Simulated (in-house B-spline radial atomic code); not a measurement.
# Sb¹⁰⁺: binding energies from hole states

Aim: the cost of two holes at once in Sb¹⁰⁺, against the sum of the two single holes.

Program: in-house B-spline radial atomic code version 1. Level of theory: Dirac-Hartree-Fock, average of configuration, Fermi nucleus, basis-set limit. These are calculated values, not measurements, unless marked.

**1. The system**

| Quantity | Value |
| --- | --- |
| element | antimony (Z = 51) |
| charge | +10 |
| electrons | 41 |
| configuration | [Kr] 4d5 |
| Hamiltonian | Dirac-Coulomb |
| nucleus | Fermi, rms radius 4.680 fm |

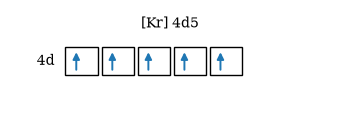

The shells outside the core, filled by Hund's rule for the drawing.

The boxes draw the filling by Hund's rule, which heavy ions in jj coupling don't follow; these runs average over all states of the configuration.

Settings of the run:

```ini
Z = 51
electrons = 41.0
configuration = [Kr] 4d5
hamiltonian = dirac
method = hf
spin_polarised = False
nucleus = fermi
rms_radius = 4.6802
mass_number = 121
atomic_mass = 120.903811353
speed_of_light = 137.035999084
```

The reference is known from an earlier run: -6449.179536 hartree in all. Up to eight levels, counted from the top:

| orbital | occupation | energy (eV) | <r> (bohr) |
| --- | --- | --- | --- |
| 3p3/2 | 4 | -982.83 | 0.3297 |
| 3d3/2 | 4 | -752.69 | 0.3016 |
| 3d5/2 | 6 | -742.81 | 0.3051 |
| 4s1/2 | 2 | -349.43 | 0.7646 |
| 4p1/2 | 2 | -299.68 | 0.7932 |
| 4p3/2 | 4 | -289.70 | 0.8147 |
| 4d3/2 | 2 | -213.91 | 0.8860 |
| 4d5/2 | 3 | -212.25 | 0.8935 |

Single holes known from earlier runs (ΔSCF): 1s 30802.8 eV, 2s 4926.05 eV, 2p3/2 4350.94 eV, 3s 1153.92 eV, 3p1/2 1021.68 eV, 4s 347.93 eV, 4p1/2 298.25 eV, 4p3/2 288.38 eV.

**2. The 3p1/2 and 4p3/2 holes**

In configurations, a minus sign after the shell means j = l − 1/2 and a plus sign j = l + 1/2; the count of electrons follows.

Settings: those of step 1 with these lines changed.

```diff
@@ -1,4 +1,4 @@
 Z = 51
-electrons = 41.0
-configuration = [Kr] 4d5
+electrons = 39.0
+configuration = 1s2 2s2 2p6 3s2 3p-1 3p+4 3d10 4s2 4p-2 4p+3 4d5
 hamiltonian = dirac
```

Results of the run (chosen fields of its result record, rounded):

```text
{
  "status": "converged",
  "iterations": 9,
  "energy [hartree]": {"total": -6399.85133445, "kinetic": 6754.2371007, "nuclear": -15156.8242649, "coulomb": 2155.72177759, "exact_exchange": -152.985947883},
  "breit [hartree]": {"gaunt": 5.195466, "retardation": -0.5306178, "frequency_dependence": -0.04786347},
  "qed [hartree]": {"self_energy": 3.584857, "uehling": -0.4743203, "wichmann_kroll": 0.01014957},
  "recoil [hartree]": 0.01987208,
  "total_with_corrections [hartree]": -6392.09379127,
  "orbitals [hartree, bohr; first row names the columns]": [
    ["name", "occ", "eps", "<r>"],
    ["1s1/2", 2.0, -1138.3953, 0.028412],
    ["2s1/2", 2.0, -185.8634, 0.1219],
    ["2p1/2", 2.0, -174.05833, 0.10338],
    ["2p3/2", 4.0, -164.87557, 0.10866],
    ["3s1/2", 2.0, -45.743735, 0.32595],
    ["3p1/2", 1.0, -41.237727, 0.31836],
    ["3p3/2", 4.0, -39.276737, 0.32742],
    ["3d3/2", 4.0, -30.789949, 0.29779],
    ["3d5/2", 6.0, -30.60527, 0.30117],
    ["4s1/2", 2.0, -15.006201, 0.74258],
    ["4p1/2", 2.0, -13.176217, 0.76472],
    ["4p3/2", 3.0, -12.836089, 0.7839],
    ["4d3/2", 2.0, -9.961231, 0.83457],
    ["4d5/2", 3.0, -9.8533476, 0.84166]
  ],
  "sum_r [bohr^k]": {"-1": 297.196, "1": 15.78051, "2": 10.70568},
  "energy_minus_base [hartree]": 49.328202,
  "energy_minus_base_with_corrections [hartree]": 49.2620552
}
```

Wall time 0.87 s (1 thread, shared host).

energy_minus_base is the energy less that of the reference run.

**3. The 2s and 3s holes**

Settings: those of step 2 with these lines changed.

```diff
@@ -2,3 +2,3 @@
 electrons = 39.0
-configuration = 1s2 2s2 2p6 3s2 3p-1 3p+4 3d10 4s2 4p-2 4p+3 4d5
+configuration = 1s2 2s1 2p6 3s1 3p6 3d10 4s2 4p6 4d5
 hamiltonian = dirac
```

Result record:

```text
{
  "status": "converged",
  "iterations": 13,
  "energy [hartree]": {"total": -6223.47913195, "kinetic": 6554.99939052, "nuclear": -14716.6559908, "coulomb": 2080.57106669, "exact_exchange": -142.393598348},
  "breit [hartree]": {"gaunt": 4.985725, "retardation": -0.5219001, "frequency_dependence": -0.05051636},
  "qed [hartree]": {"self_energy": 3.363086, "uehling": -0.4465416, "wichmann_kroll": 0.009562115},
  "recoil [hartree]": 0.01886447,
  "total_with_corrections [hartree]": -6216.12085172,
  "orbitals [hartree, bohr; first row names the columns]": [
    ["name", "occ", "eps", "<r>"],
    ["1s1/2", 2.0, -1144.1919, 0.028417],
    ["2s1/2", 1.0, -180.32042, 0.11721],
    ["2p1/2", 2.0, -177.93805, 0.10261],
    ["2p3/2", 4.0, -168.49247, 0.10798],
    ["3s1/2", 1.0, -57.040979, 0.3282],
    ["3p1/2", 2.0, -42.3311, 0.31153],
    ["3p3/2", 4.0, -40.458478, 0.32196],
    ["3d3/2", 4.0, -32.448262, 0.29069],
    ["3d5/2", 6.0, -32.046758, 0.29402],
    ["4s1/2", 2.0, -15.356462, 0.7306],
    ["4p1/2", 2.0, -13.528623, 0.75087],
    ["4p3/2", 4.0, -13.10963, 0.77043],
    ["4d3/2", 2.0, -10.232116, 0.81325],
    ["4d5/2", 3.0, -10.155946, 0.81986]
  ],
  "sum_r [bohr^k]": {"-1": 288.565, "1": 16.1079, "2": 10.91292},
  "energy_minus_base [hartree]": 225.700404,
  "energy_minus_base_with_corrections [hartree]": 225.234995
}
```

Wall time 1.2 s (1 thread, shared host).

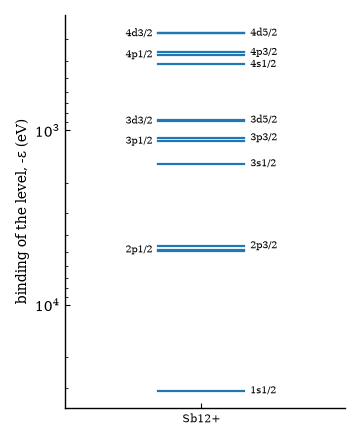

Orbital energies of this run on a logarithmic scale.

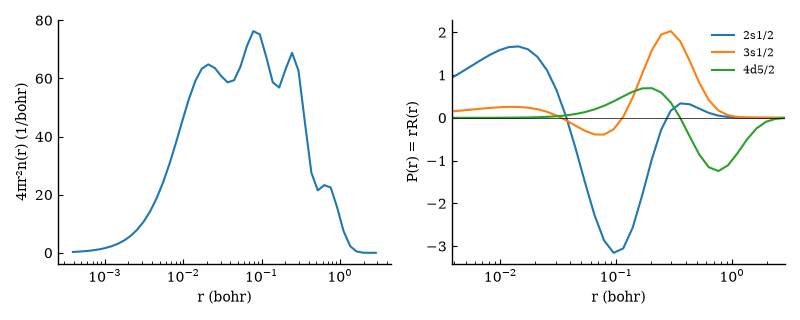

Radial density (left) and the radial functions of 2s1/2, 3s1/2, 4d5/2 (right).

Clear maxima of the radial density (full grid of the record): 0.021, 0.079, 0.24, 0.63 bohr.

X-ray form factor of the spherical density:

| sinθ/λ (1/Å) | f (electrons) |
| --- | --- |
| 0 | 39.000 |
| 0.1 | 38.211 |
| 0.2 | 36.019 |
| 0.3 | 32.875 |
| 0.4 | 29.344 |
| 0.6 | 22.917 |
| 0.8 | 18.512 |
| 1 | 15.699 |
| 1.4 | 11.692 |
| 1.8 | 8.474 |
| 2.5 | 5.465 |
| 4 | 3.549 |
| 6 | 1.934 |

**4. The 3p1/2 and 4s holes**

Settings: those of step 3 with these lines changed.

```diff
@@ -2,3 +2,3 @@
 electrons = 39.0
-configuration = 1s2 2s1 2p6 3s1 3p6 3d10 4s2 4p6 4d5
+configuration = 1s2 2s2 2p6 3s2 3p-1 3p+4 3d10 4s1 4p6 4d5
 hamiltonian = dirac
```

Result record:

```text
{
  "status": "converged",
  "iterations": 9,
  "energy [hartree]": {"total": -6397.61843799, "kinetic": 6750.93959894, "nuclear": -15149.9351992, "coulomb": 2154.00745649, "exact_exchange": -152.630294263},
  "breit [hartree]": {"gaunt": 5.196751, "retardation": -0.5318024, "frequency_dependence": -0.04832806},
  "qed [hartree]": {"self_energy": 3.576598, "uehling": -0.4732179, "wichmann_kroll": 0.01012632},
  "recoil [hartree]": 0.01983009,
  "total_with_corrections [hartree]": -6389.8684814,
  "orbitals [hartree, bohr; first row names the columns]": [
    ["name", "occ", "eps", "<r>"],
    ["1s1/2", 2.0, -1138.4377, 0.028412],
    ["2s1/2", 2.0, -185.89498, 0.12192],
    ["2p1/2", 2.0, -174.09948, 0.10339],
    ["2p3/2", 4.0, -164.93027, 0.10866],
    ["3s1/2", 2.0, -45.764314, 0.32641],
    ["3p1/2", 1.0, -41.280312, 0.31833],
    ["3p3/2", 4.0, -39.339656, 0.32684],
    ["3d3/2", 4.0, -30.839605, 0.29773],
    ["3d5/2", 6.0, -30.660824, 0.30112],
    ["4s1/2", 1.0, -15.17029, 0.74108],
    ["4p1/2", 2.0, -13.128987, 0.76497],
    ["4p3/2", 4.0, -12.768783, 0.78499],
    ["4d3/2", 2.0, -9.9703968, 0.83383],
    ["4d5/2", 3.0, -9.9069064, 0.83984]
  ],
  "sum_r [bohr^k]": {"-1": 297.0609, "1": 15.81637, "2": 10.77048},
  "energy_minus_base [hartree]": 51.5610985,
  "energy_minus_base_with_corrections [hartree]": 51.4873651
}
```

Wall time 0.87 s (1 thread, shared host).

**5. The 2p3/2 and 4p1/2 holes**

Settings: those of step 4 with these lines changed.

```diff
@@ -2,3 +2,3 @@
 electrons = 39.0
-configuration = 1s2 2s2 2p6 3s2 3p-1 3p+4 3d10 4s1 4p6 4d5
+configuration = 1s2 2s2 2p-2 2p+3 3s2 3p6 3d10 4s2 4p-1 4p+4 4d5
 hamiltonian = dirac
```

Result record:

```text
{
  "status": "converged",
  "iterations": 9,
  "energy [hartree]": {"total": -6277.03798742, "kinetic": 6634.94452853, "nuclear": -14870.7721123, "coulomb": 2105.60284299, "exact_exchange": -146.813246664},
  "breit [hartree]": {"gaunt": 4.940376, "retardation": -0.4886982, "frequency_dependence": -0.03878404},
  "qed [hartree]": {"self_energy": 3.578736, "uehling": -0.4753771, "wichmann_kroll": 0.01017126},
  "recoil [hartree]": 0.02010869,
  "total_with_corrections [hartree]": -6269.4914552,
  "orbitals [hartree, bohr; first row names the columns]": [
    ["name", "occ", "eps", "<r>"],
    ["1s1/2", 2.0, -1143.7222, 0.028396],
    ["2s1/2", 2.0, -188.30409, 0.12134],
    ["2p1/2", 2.0, -177.56424, 0.10252],
    ["2p3/2", 3.0, -168.23547, 0.1086],
    ["3s1/2", 2.0, -46.460909, 0.32311],
    ["3p1/2", 2.0, -41.724501, 0.31338],
    ["3p3/2", 4.0, -39.852938, 0.32307],
    ["3d3/2", 4.0, -31.626951, 0.29275],
    ["3d5/2", 6.0, -31.177023, 0.2967],
    ["4s1/2", 2.0, -15.096113, 0.73864],
    ["4p1/2", 1.0, -13.376322, 0.75847],
    ["4p3/2", 4.0, -12.895576, 0.77979],
    ["4d3/2", 2.0, -9.9673425, 0.82884],
    ["4d5/2", 3.0, -9.9742975, 0.83401]
  ],
  "sum_r [bohr^k]": {"-1": 291.5871, "1": 15.8614, "2": 10.66127},
  "energy_minus_base [hartree]": 172.141549,
  "energy_minus_base_with_corrections [hartree]": 171.864391
}
```

Run time: 0.88 s. Hardware: 1 thread, shared host.

**6. The 1s and 4p1/2 holes**

Settings: those of step 5 with these lines changed.

```diff
@@ -2,3 +2,3 @@
 electrons = 39.0
-configuration = 1s2 2s2 2p-2 2p+3 3s2 3p6 3d10 4s2 4p-1 4p+4 4d5
+configuration = 1s1 2s2 2p6 3s2 3p6 3d10 4s2 4p-1 4p+4 4d5
 hamiltonian = dirac
```

Result record:

```text
{
  "status": "converged",
  "iterations": 9,
  "energy [hartree]": {"total": -5304.88528194, "kinetic": 5573.51227455, "nuclear": -12796.2769791, "coulomb": 2042.22235738, "exact_exchange": -124.342934778},
  "breit [hartree]": {"gaunt": 2.546951, "retardation": -0.3420625, "frequency_dependence": -0.02666122},
  "qed [hartree]": {"self_energy": 2.119182, "uehling": -0.2734657, "wichmann_kroll": 0.005852413},
  "recoil [hartree]": 0.01726625,
  "total_with_corrections [hartree]": -5300.83821981,
  "orbitals [hartree, bohr; first row names the columns]": [
    ["name", "occ", "eps", "<r>"],
    ["1s1/2", 1.0, -1164.5417, 0.028318],
    ["2s1/2", 2.0, -190.6907, 0.12032],
    ["2p1/2", 2.0, -180.537, 0.10127],
    ["2p3/2", 4.0, -170.62916, 0.1067],
    ["3s1/2", 2.0, -46.735493, 0.32152],
    ["3p1/2", 2.0, -42.079106, 0.31118],
    ["3p3/2", 4.0, -40.204725, 0.32134],
    ["3d3/2", 4.0, -31.594554, 0.29218],
    ["3d5/2", 6.0, -31.202544, 0.2957],
    ["4s1/2", 2.0, -15.15245, 0.73605],
    ["4p1/2", 1.0, -13.445405, 0.7548],
    ["4p3/2", 4.0, -12.963767, 0.77597],
    ["4d3/2", 2.0, -9.9588953, 0.82884],
    ["4d5/2", 3.0, -9.9757816, 0.83317]
  ],
  "sum_r [bohr^k]": {"-1": 250.9093, "1": 15.87994, "2": 10.60847},
  "energy_minus_base [hartree]": 1144.29425,
  "energy_minus_base_with_corrections [hartree]": 1140.51763
}
```

Run time: 0.87 s. Hardware: 1 thread, shared host.

**7. The 1s and 1s holes**

Settings: those of step 6 with these lines changed.

```diff
@@ -2,3 +2,3 @@
 electrons = 39.0
-configuration = 1s1 2s2 2p6 3s2 3p6 3d10 4s2 4p-1 4p+4 4d5
+configuration = 2s2 2p6 3s2 3p6 3d10 4s2 4p6 4d5
 hamiltonian = dirac
```

Result record:

```text
{
  "status": "converged",
  "iterations": 9,
  "energy [hartree]": {"total": -4156.08714506, "kinetic": 4333.50027572, "nuclear": -10319.0645366, "coulomb": 1955.00278983, "exact_exchange": -125.525673976},
  "breit [hartree]": {"gaunt": 1.510063, "retardation": -0.1237396, "frequency_dependence": -0.002091525},
  "qed [hartree]": {"self_energy": 0.6136523, "uehling": -0.06711263, "wichmann_kroll": 0.001438961},
  "recoil [hartree]": 0.01477368,
  "total_with_corrections [hartree]": -4154.14016079,
  "orbitals [hartree, bohr; first row names the columns]": [
    ["name", "occ", "eps", "<r>"],
    ["2s1/2", 2.0, -196.85543, 0.1188],
    ["2p1/2", 2.0, -188.42544, 0.099279],
    ["2p3/2", 4.0, -177.82836, 0.10475],
    ["3s1/2", 2.0, -48.363088, 0.3159],
    ["3p1/2", 2.0, -43.982265, 0.30333],
    ["3p3/2", 4.0, -41.920195, 0.31403],
    ["3d3/2", 4.0, -33.172577, 0.28414],
    ["3d5/2", 6.0, -32.725614, 0.28767],
    ["4s1/2", 2.0, -15.603303, 0.72161],
    ["4p1/2", 2.0, -13.778741, 0.73774],
    ["4p3/2", 4.0, -13.327886, 0.75813],
    ["4d3/2", 2.0, -10.298103, 0.80542],
    ["4d5/2", 3.0, -10.215845, 0.81247]
  ],
  "sum_r [bohr^k]": {"-1": 202.3351, "1": 16.21177, "2": 10.72132},
  "energy_minus_base [hartree]": 2293.09239,
  "energy_minus_base_with_corrections [hartree]": 2287.21569
}
```

It took 0.82 s on 1 thread, shared host.

**8. What the holes cost**

| two holes | ΔSCF (eV) | less the two single holes (eV) |
| --- | --- | --- |
| 3p1/2 and 4p3/2 | 1342.29 | 32.23 |
| 2s and 3s | 6141.62 | 61.65 |
| 3p1/2 and 4s | 1403.05 | 33.43 |
| 2p3/2 and 4p1/2 | 4684.21 | 35.01 |
| 1s and 4p1/2 | 31137.8 | 36.75 |
| 1s and 1s | 62398.2 | 792.56 |

**Reading.** Two holes cost more than the sum of each, because the second electron leaves a more charged ion. The excess runs from 32.2 eV (3p1/2 and 4p3/2) to 792.6 eV (1s and 1s); it tends to be largest where both holes are compact. Two partly filled shells share a symmetry and can mix in the average, which may lower the energy, in these hole states: 2s and 3s. Values are for the free ion, measured from the vacuum level.
